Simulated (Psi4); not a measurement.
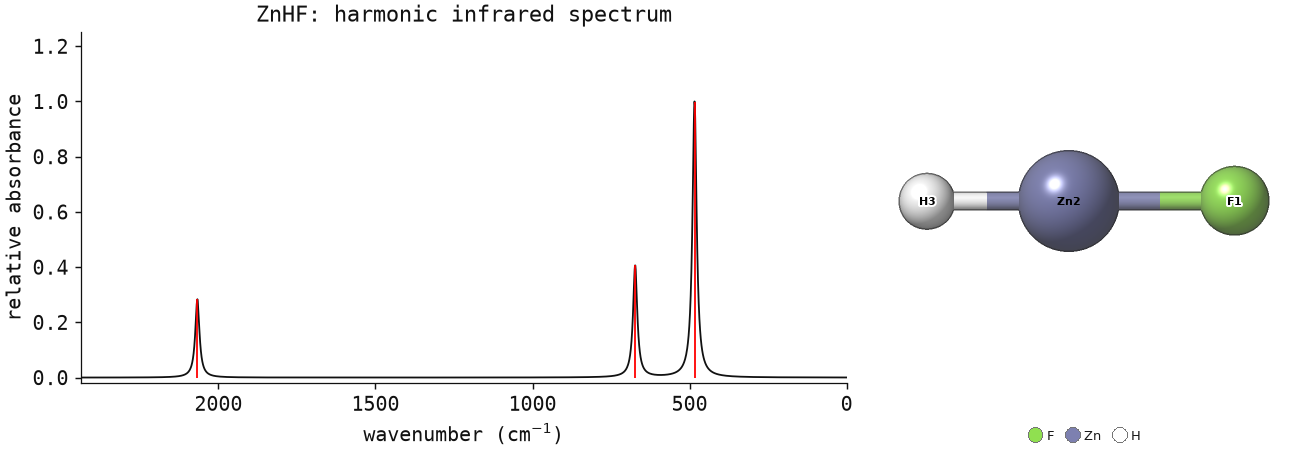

Infrared spectrum of ZnHF, SMILES [F][ZnH], singlet. Unscaled harmonic wavenumbers and double-harmonic intensities, r2SCAN/aug-cc-pVDZ, Psi4, at a geometry relaxed at this level, isolated molecule. Modes within 2 cm⁻¹ of each other count as one line, with their intensities summed. Lorentzian lines of 16 cm⁻¹ full width. Close modes add up in the curve.

List the modes.

```
      cm⁻¹  km/mol
484.2 (×2)   150.3
     673.3    61.1
    2067.0    42.6
```

Note: double-zeta basis.

Time and hardware: the Psi4 run behind this (3 atoms in its input) needed 4.3 min of wall time on one thread of Intel Xeon at 2.6 GHz (Ice Lake). The host was shared, so the time is rough.
